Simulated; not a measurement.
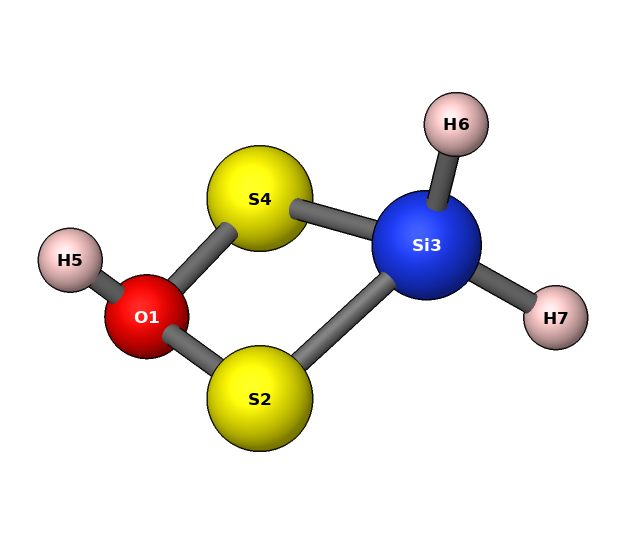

The questions are on Mulliken charges. The species has charge +1 and is a spin singlet. The computed structure is the end point of a PBE0-D4/def2-TZVP optimisation. No frequency run is at hand to confirm it as a minimum. Level of theory: RKS PBE0-D4/def2-TZVP.

> Which atom carries the highest charge (most positive or least negative)?

H5 (0.42 e).

> And the lowest?

O1 (−0.15 e).

List the Mulliken charges.

```
atom  value (e)
  O1      −0.15
  S2       0.11
 Si3       0.33
  S4       0.11
  H5       0.42
  H6       0.09
  H7       0.10
```

Mulliken values depend strongly on the basis set and can even reverse the polarity of a bond.

Time and hardware: the PBE0-D4/def2-TZVP relaxation behind this (7 atoms in its input) took 39 s on 2 threads of Intel Xeon Platinum 8175M. The host was shared, so the time is rough. The program was a development build.
